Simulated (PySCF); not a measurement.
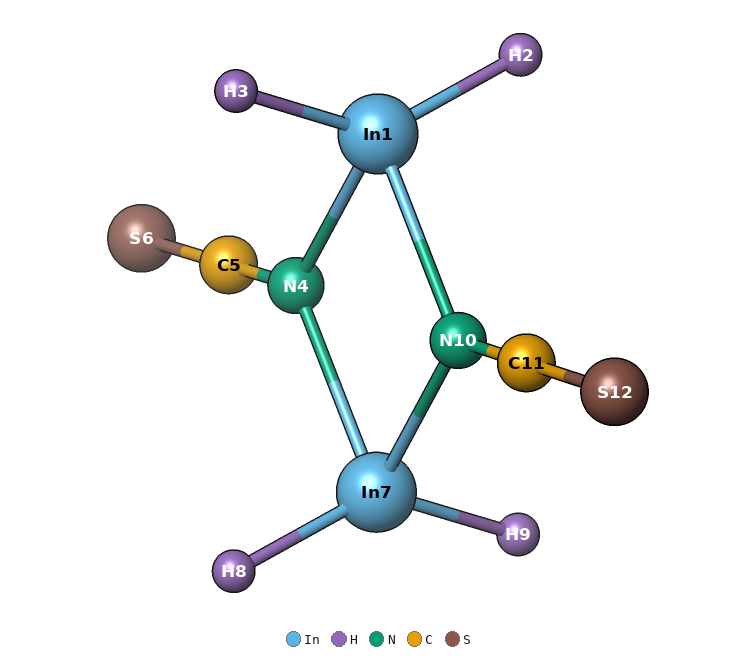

The atoms are numbered. The computed structure is the end point of a PBE0-D3(BJ)/def2-SVP optimisation. No frequency run is at hand to confirm it as a minimum.

Give these bond angles: N4–C5–S6, N4–In1–N10, H2–In1–N4, N4–In7–H9, In1–N4–In7, In1–N4–C5, N10–C11–S12.

| angle | degrees |
| --- | --- |
| N4–C5–S6 | 179.8 |
| N4–In1–N10 | 79.8 |
| H2–In1–N4 | 105.6 |
| N4–In7–H9 | 105.1 |
| In1–N4–In7 | 100.3 |
| In1–N4–C5 | 130.8 |
| N10–C11–S12 | 179.8 |

The PBE0-D3(BJ)/def2-SVP geometry optimisation behind this (12 atoms in its input) took 6.6 min (wall time) on one thread of Arm Neoverse V1, with a peak memory of 0.75 GiB. The host was shared, so the time is rough.
